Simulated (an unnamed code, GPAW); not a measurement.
# S/W(110): simulated STM images, part 2 of 3

Wanted: filled- and empty-state images of S/W(110), with its work function.

GPAW 26.7.0 and the unnamed code; GPAW, PAW setups; slab in vacuum (the session's first sound run).

So far, upper work function (eV): step 2 (relaxation) 4.29; step 3 (bands at fixed density, height 4 Å, STM [-1.5, 2.0] V) 4.29.

## 4. A second plane-wave code

A second program with its own datasets checks the number independently.

This step: unnamed-code plane waves; slab in vacuum with a dipole correction (unnamed code).

input.yaml

```yaml
crystal:
  lattice:
    - [2.2344574285, -1.58, 0.0]
    - [2.2344574285, 1.58, 0.0]
    - [0.0, 0.0, 25.0192333026]
  atoms:
    - { symbol: W, position: [0.0, 0.0, 0.319754003] }
    - { symbol: W, position: [0.5000005754, 0.5000005754, 0.4090636942] }
    - { symbol: W, position: [0.0, 0.0, 0.4991934823] }
    - { symbol: W, position: [0.5000005754, 0.5000005754, 0.5907085663] }
    - { symbol: S, position: [0.0, 0.0, 0.6647907012] }
kpoints:
  mp_grid: { grid: [12, 12, 1] }
hamiltonian:
  xc: pbe
scf:
  occupations: { method: fermi_dirac, width: 0.1 }
efield:
  axis: 3
  dipole_correction: true
  ramp_width: 0.05
output:
  forces: true
  band_densities: [{ e_range: [-1.5, 0] }, { e_range: [0, 2.0] }]
  write_potential: true
  write_density: true
  volumetric_format: npy
  elf: true
```

On the command line:

```sh
$ dft run input.yaml --threads 4 --pin off --max-ram 8192MiB --backend cpu --events-out ev --progress --plain --runs-dir out
```

Numbers of over 12 decimals in the logs are rounded to 6 here.

The log of the run:

```text
Warning: the atoms were moved onto the symmetric positions of the space group found under crystal.symmetry.tolerance 1.0e-5 (fractional; no operation is sought that the atoms, as they stand in a round, miss by more than twice it, and no atom is moved by as much as it), and the run uses the moved positions. Before a round's move an operation carried an atom to 3.09e-6 Å from where it should land, the largest such dist [...]
Engine: dft, aarch64-unknown-linux-gnu
Pseudopotentials: kind: paw
Pseudopotential: W, paw, valence charge 14, recommended cutoff 420 eV (normal), W.paw
Pseudopotential: S, paw, valence charge 6, recommended cutoff 420 eV (normal), S.paw
Functional definition: PBE
  parameter kappa = 0.804
  parameter beta = 0.066725
  exchange = pbe_x(kappa = kappa, mu = beta*pi^2/3)
  correlation = pbe_c(beta = beta)
Crystal: 5 atoms, lattice volume = 176.658 Å³
Basis set: ecut = 420 eV, 3521 PW (Γ), exchange–correlation on 40×40×360 points (8 copies of the dense FFT grid, shifted against one another)
Bands: 38, of which v1, the nominal top of the filled ones, is band 31 counted from 1 (30 counted from 0)
Symmetry: 4 space group operations
Space group: Cmm2 (ITA 35), of the structure as read, at distance tolerance 5.6e-5 Å
k-points: 43 of 144
Non-local potential: W, projectors of the file, l = 0: 3, l = 1: 2, l = 2: 2, l = 3: 1
Non-local potential: S, projectors of the file, l = 0: 2, l = 1: 2, l = 2: 2
PAW form: soft (Blöchl's): semilocal exchange-correlation on the pseudo side does not see the compensation charge
PAW one-centre angular grid: W, 590 points (default); XC on 64 Gauss nodes
PAW one-centre angular grid: S, 110 points (default); XC on 64 Gauss nodes
Initial density: superposition of atomic densities (neutral atoms: chi_scale 0, normalization atom), corrected by the library's trained network
Initial wavefunctions: pseudopotential atomic-orbital guess
Functional: x = pbe(κ = 0.804, μ = 0.219515), c = pbe(β = 0.066725)
SCF iter   1: F=—  HF=-42439.360534 eV  |F-HF|=—  |Δ(HF+E_count)|=         —  Δρ=7.79e-3  dr2=3.06e0  ethr=1.77e-3  p=0.031 e·Å  D=3.22e-2 V/Å  ΔV_dip=-0.81 eV  dr2_dipole=1.78e0  V_vac-E_F(+/−)=4.33/5.13 eV  ⟨swp⟩=8.8  Hψ=8342  notcnv=0
efield: sawtooth ramp at fractional position 0.9673 (placed from the atoms, in the widest stretch of the axis that holds none; the zero of the levels goes with the place), width 0.0500; the density the first Hamiltonian is built on has a dipole p = 0.031 e·Å; the dipole correction subtracts the counter field D = 3.22e-2 V/Å, which shifts the + side's vacuum level by -0.81 eV against the − side's; the planar-averaged density in the ramp window peaks in size at 3.6e-5 e/Å³
preconditioner: auto → LDOS  [metal: Δε(μ)=0.026 eV  Ē_g=5.855 eV  σ=0.100 eV  W_gap=0.07  n_scr=18 (ndim 8)  ℏωp=15.3 eV  f_vac=0.509  D(μ)=3.50/eV (n_scr^D=14)  β→1.0]
SCF iter   2: F=—  HF=-42439.315022 eV  |F-HF|=—  |Δ(HF+E_count)|=   4.55e-2  Δρ=2.11e-3  dr2=4.57e-2  ethr=1.77e-3  p=0.023 e·Å  D=2.36e-2 V/Å  ΔV_dip=-0.59 eV  dr2_dipole=1.65e-4  V_vac-E_F(+/−)=4.28/4.87 eV  ⟨swp⟩=1.2  Hψ=1985  notcnv=0
SCF iter   3: F=—  HF=-42439.312888 eV  |F-HF|=—  |Δ(HF+E_count)|=   2.13e-3  Δρ=7.64e-4  dr2=5.00e-3  ethr=7.37e-5  p=0.023 e·Å  D=2.33e-2 V/Å  ΔV_dip=-0.58 eV  dr2_dipole=2.84e-4  V_vac-E_F(+/−)=4.30/4.88 eV  ⟨swp⟩=2.1  Hψ=2001  notcnv=0
SCF iter   4: F=—  HF=-42439.312564 eV  |F-HF|=—  |Δ(HF+E_count)|=   3.25e-4  Δρ=1.19e-4  dr2=6.26e-5  ethr=8.07e-6  p=0.023 e·Å  D=2.37e-2 V/Å  ΔV_dip=-0.59 eV  dr2_dipole=2.22e-5  V_vac-E_F(+/−)=4.29/4.88 eV  ⟨swp⟩=2.1  Hψ=2055  notcnv=0
SCF iter   5: F=—  HF=-42439.312629 eV  |F-HF|=—  |Δ(HF+E_count)|=   6.57e-5  Δρ=4.12e-5  dr2=5.61e-6  ethr=1.01e-7  p=0.023 e·Å  D=2.36e-2 V/Å  ΔV_dip=-0.59 eV  dr2_dipole=8.45e-7  V_vac-E_F(+/−)=4.29/4.88 eV  ⟨swp⟩=3.2  Hψ=3545  notcnv=0
SCF iter   6: F=—  HF=-42439.312630 eV  |F-HF|=—  |Δ(HF+E_count)|=   4.70e-7  Δρ=1.26e-5  dr2=9.84e-7  ethr=9.04e-9  p=0.023 e·Å  D=2.37e-2 V/Å  ΔV_dip=-0.59 eV  dr2_dipole=1.35e-7  V_vac-E_F(+/−)=4.29/4.88 eV  ⟨swp⟩=2.3  Hψ=2675  notcnv=0
SCF iter   7: F=-42439.312630 eV  HF=-42439.312630 eV  |F-HF|=4.67e-8  |Δ(HF+E_count)|=   3.35e-7  Δρ=4.07e-6  dr2=4.96e-8  ethr=1.61e-10  p=0.023 e·Å  D=2.37e-2 V/Å  ΔV_dip=-0.59 eV  dr2_dipole=2.47e-9  V_vac-E_F(+/−)=4.29/4.88 eV  ⟨swp⟩=14.2  Hψ=15975  notcnv=0
SCF 1 converged in 7 iterations: F = -42439.312630 eV  dr2 = 4.96e-8
  greatest PAW one-centre occupation: 1.000 electrons in one spin orbital (limit 2), on the W atom at site 0 (counted from 0), in its partial waves of l = 0
NSCF: frozen V_eff on 43 k-points
efield: sawtooth ramp at fractional position 0.9673 (kept from the solve that this one continues, or follows in the run), width 0.0500; the density the first Hamiltonian is built on has a dipole p = 0.023 e·Å; the dipole correction subtracts the counter field D = 2.37e-2 V/Å, which shifts the + side's vacuum level by -0.59 eV against the − side's; the planar-averaged density in the ramp window peaks in size at 1.5e-6 e/Å³
WARN: The input density's exchange-correlation potential varies sharply where the density is thin. Do not read a vacuum level from v_tot or v_xc, or from such a field of the output density. On a cell that repeats whose density bears no net charge and no dipole along the vacuum's axis use v_es (v_loc + v_h of the components); under efield.dipole_correction with no amplitude use v_es + v_field, which holds any external [...]
SCF converged after 7 iterations
Free energy (F): -42439.312630 eV
Harris-Foulkes:  -42439.312630 eV  (|F-HF|=4.67e-8)
Internal energy: -42439.202648 eV  (E = F + TS)
E sigma→0 (E₀):  -42439.257639 eV
Entropy (-TS):   -0.109982 eV (-21.996 meV/atom)
Fermi energy:    6.566087 eV
Dipole field:    D = 0.023627 V/Å  (p = 0.023067 e·Å, saw-weighted, corrected)
Work function:   Φ+ = 4.2875 eV   Φ− = 4.8786 eV
Levels:          The Fermi level and band energies are counted from a zero that moves with the ramp; work functions are not
--- Per-component energies (eV) ---
  E_band       = -1234.655771
  E_kinetic    = 1905.686948
  E_local      = -76443.802306  (includes V_loc(G=0)·N_el)
  E_nonlocal   = 32.843142
  E_hartree    = 37407.818667
  E_xc         = -1163.332837
  E_vxc        = -1040.635195  (∫ρ·V_xc dr)
  E_paw        = -34850.387452  (= ΣΔE_a)
  E_vpaw       = -505.010370  (= ΣTr[D̂ρ^β])
  E_aug_tail   = -0.000235  (compensation charges beyond the density's cutoff)
  E_efield     = 0.000272  (sawtooth field / dipole correction)
  E_vefield    = 0.633097  (∫n·V_field dr)
  E_ewald      = 30671.971153
  E_smearing   = -0.109982  (= −TS)
  E_closure    = 0.000000  (closes the sum)
  Σ components = -42439.312630   (vs F -42439.312630, Δ=0.00e0)
--- Forces (eV/Å), atoms counted from 1 ---
  atom   1  W     -0.00000000     0.00000000     0.45005819
  atom   2  W      0.00000000    -0.00000000    -0.47778444
  atom   3  W     -0.00000000    -0.00000000     0.02743188
  atom   4  W      0.00000000     0.00000000     0.02265730
  atom   5  S      0.00000000     0.00000000    -0.02237950
  max |Σ_I F_I| component: 1.66e-5 eV/Å
--- Band table (eV; the first three rows and the last of 43) ---
  k-point 0: bands = [... 27 lower, 5.0287, 5.0961, 5.2464, 6.2328, 6.6858, 7.5056, 7.9561, 8.0861, ... 3 higher]
  k-point 1: bands = [... 27 lower, 4.8506, 5.0157, 5.4429, 6.2274, 6.5281, 7.1676, 7.8001, 8.1075, ... 3 higher]
  k-point 2: bands = [... 27 lower, 4.5115, 4.8267, 5.5710, 6.1009, 6.6575, 7.0545, 7.4770, 7.9649, ... 3 higher]
  k-point 42: bands = [... 27 lower, 5.3214, 5.6579, 6.3230, 7.2689, 7.7720, 7.9041, 8.1107, 8.5204, ... 3 higher]
--- Band densities, each state counted as filled ---
  window                                       electrons  max residual (eV)  cut levels
  e_range: [-1.5, 0]                            4.722222             1.2e-6           0
  e_range: [0, 2]                               9.180556             3.1e-6           0
```

It took 15 s on 4 threads of Arm Neoverse V2, shared host; peak memory 0.67 GiB.

The column dr2 measures how far the density is from self-consistency, as an energy; F and HF (Harris–Foulkes) agree once it is small.

This step gave:

```yaml
free_energy: -42439.3126 eV
smearing_term_ts: 0.1100 eV
symmetry_operations: 4
upper_work_function: 4.288 eV
lower_work_function: 4.879 eV
dipole_along_the_normal: 0.02307 e·Å
dipole_field: 0.02363 V/Å
vacuum_level_above: 10.85 eV
vacuum_level_below: 11.44 eV
corrugation_e_range_minus_1p5_0_4: 0.03092 Å
decay_e_range_minus_1p5_0: 1.285 Å⁻¹
apparent_barrier_e_range_minus_1p5_0: 6.295 eV, hbar² kappa² / 2m (holds the in-plane momentum too)
corrugation_e_range_0_2_4: 0.001202 Å
decay_e_range_0_2: 1.033 Å⁻¹
apparent_barrier_e_range_0_2: 4.069 eV, hbar² kappa² / 2m (holds the in-plane momentum too)
```

The electrostatic potential energy of an electron (with the applied field's), less the Fermi level, planar mean oscillates, so the rows of the table below give means over windows of 2.22 Å about each position, cut where the curve ends. Its maxima inside the range that stand out by 2 % of the span (Å: eV): 9.2: -2.84, 11.4: -2.75, 13.6: -2.52, 15.8: -5.64. Its minima: 8.1: -21.8, 10.3: -22.3, 12.5: -22.3, 14.7: -22.7, 16.5: -11.8.

Electrostatic potential energy of an electron (with the applied field's), less the Fermi level, planar mean against z; means over each step:

```
z (Å)  electrostatic potential energy of an electron (with the applied field's), less the Fermi level, planar mean (eV)
 1.11                                                                                                              4.86
 3.33                                                                                                              4.88
 5.55                                                                                                              4.33
 7.77                                                                                                             -11.8
 9.99                                                                                                             -12.8
12.21                                                                                                             -12.7
14.43                                                                                                             -13.1
16.65                                                                                                             -6.98
18.87                                                                                                              4.04
21.09                                                                                                              4.29
23.31                                                                                                              4.29
```

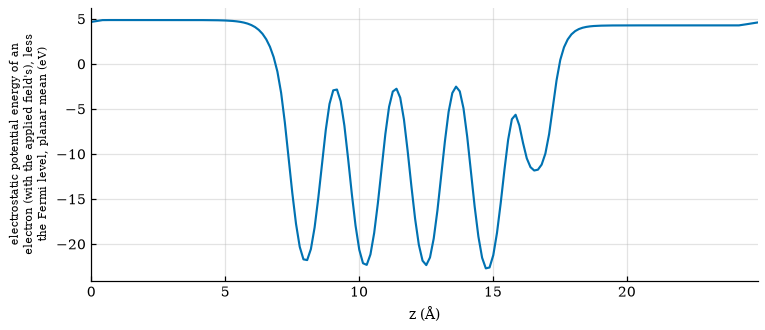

Electrostatic potential energy of an electron (with the applied field's), less the Fermi level, planar mean against z.

The valence density, planar mean oscillates, so the rows of the table below give means over windows of 2.22 Å about each position, cut where the curve ends. Its maxima inside the range that stand out by 2 % of the span (Å: e/Å³): 8.1: 1.50, 10.3: 1.49, 12.5: 1.50, 14.7: 1.51, 16.3: 0.546. Its minima: 9.2: 0.355, 11.4: 0.342, 13.6: 0.329, 15.7: 0.447.

Valence density, planar mean against z; means over each step:

```
z (Å)  valence density, planar mean (e/Å³)
 3.33                               7.9e-5
 5.55                               0.0171
 7.77                                0.836
 9.99                                0.889
12.21                                0.885
14.43                                0.884
16.65                                0.430
18.87                               0.0143
21.09                               1.3e-5
```

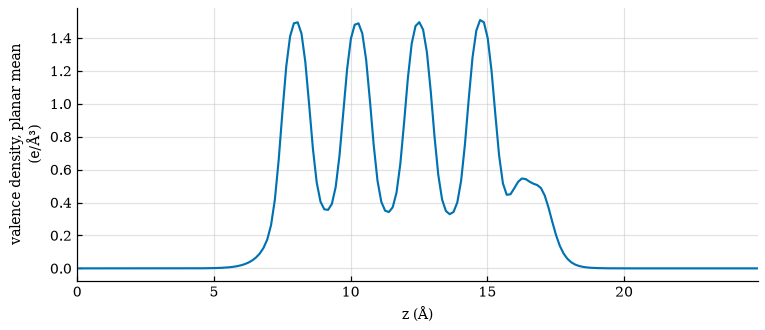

Valence density, planar mean against z.

E_range_-1.5_0. Planar mean of the window's density against height over the top atom:

```
height over the top atom (Å)  planar mean of the window's density (e/Å³)
                        1.50                                     0.00298
                        1.90                                      9.5e-4
                        2.30                                      3.2e-4
                        2.70                                      1.1e-4
                        3.30                                      2.2e-5
                        3.70                                      7.9e-6
                        4.10                                      2.8e-6
                        4.50                                      1.0e-6
                        4.90                                      3.7e-7
                        5.30                                      1.3e-7
                        5.90                                      3.0e-8
                        6.30                                      1.1e-8
                        6.70                                      4.1e-9
                        7.10                                      1.7e-9
```

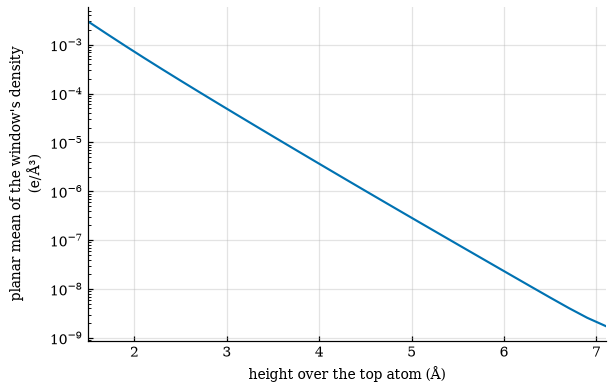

Planar mean of the window's density against height over the top atom.

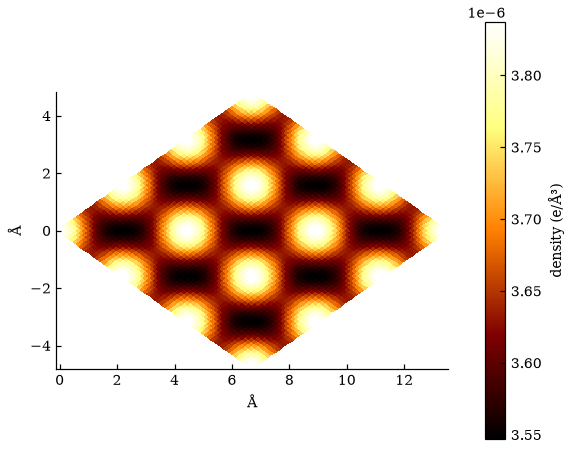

Density over a1 and a2. Constant height 4 Å over the top atom, window e_range_-1.5_0. The cell is repeated, with its origin at the lower left corner.

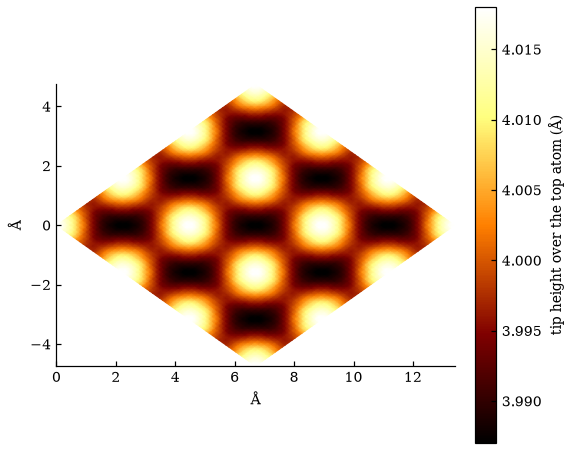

Tip height over the top atom over a1 and a2. Constant current at the density 3.663e-06 e/Å^3, window e_range_-1.5_0. The cell is repeated, with its origin at the lower left corner.

E_range_0_2. Table of planar mean of the window's density by height over the top atom:

```
height over the top atom (Å)  planar mean of the window's density (e/Å³)
                        1.50                                     0.00958
                        2.10                                     0.00251
                        2.70                                      7.0e-4
                        3.30                                      2.0e-4
                        3.90                                      5.7e-5
                        4.70                                      1.1e-5
                        5.30                                      3.3e-6
                        5.90                                      9.9e-7
                        6.50                                      3.0e-7
                        7.10                                      8.5e-8
```

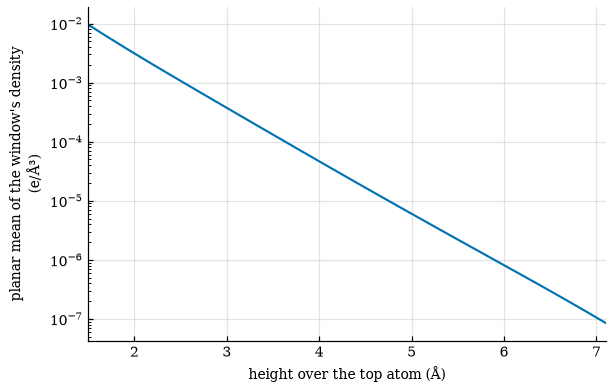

Planar mean of the window's density against height over the top atom.

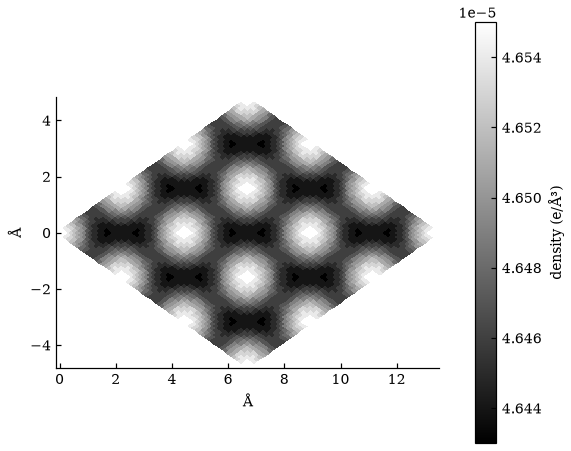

Density over a1 and a2. Constant height 4 Å over the top atom, window e_range_0_2. The cell is repeated, with its origin at the lower left corner.

The tip height over the top atom is 4.00 Å all over the map of a1 and a2.

Force by atom:

```
atom  x (eV/Å)  y (eV/Å)  z (eV/Å)   size
  W1     0.000     0.000     0.450  0.450
  W2     0.000     0.000    -0.478  0.478
  W3     0.000     0.000     0.027  0.027
  W4     0.000     0.000     0.023  0.023
  S5     0.000     0.000    -0.022  0.022
```

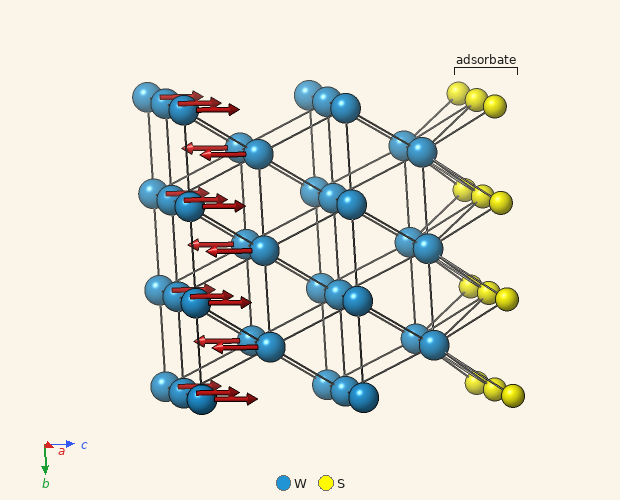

Force as arrows, the longest 0.478 eV/Å. 2×3×1 cells are drawn. Some periodic images of atoms are drawn too.

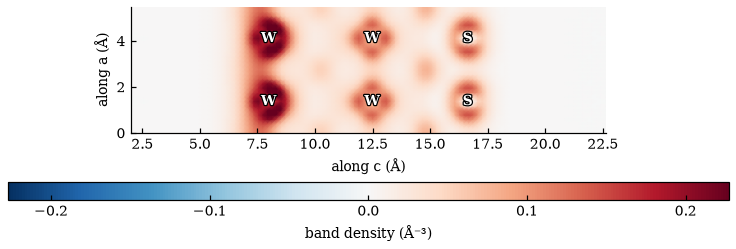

Band density in the ca plane at fractional y = 0.000, with atoms of W and S within 0.2 Å of it. The map starts off the cell's origin, so that atoms lie inside it. The far vacuum is left out of the map.

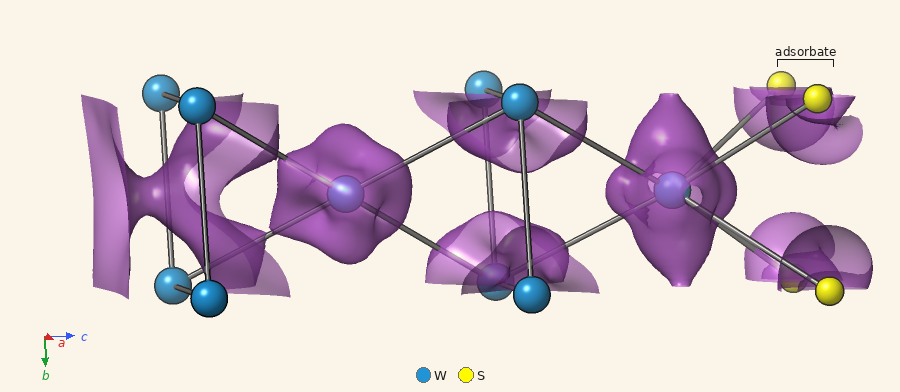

Surface of band density = 0.076 Å⁻³, which holds about 50 % of the integral of its size.

(Part 2 of 3 ends here.)

[Logs are printed without paths, hosts, clocks, repeated set-up lines and the standing remarks that a program may print on its own settings, such as how far it seeks lower states.]

[Hosts, paths, dates, database ids (printed as entryN), source tags and the programs' standing remarks are cut or masked in the printed files.]
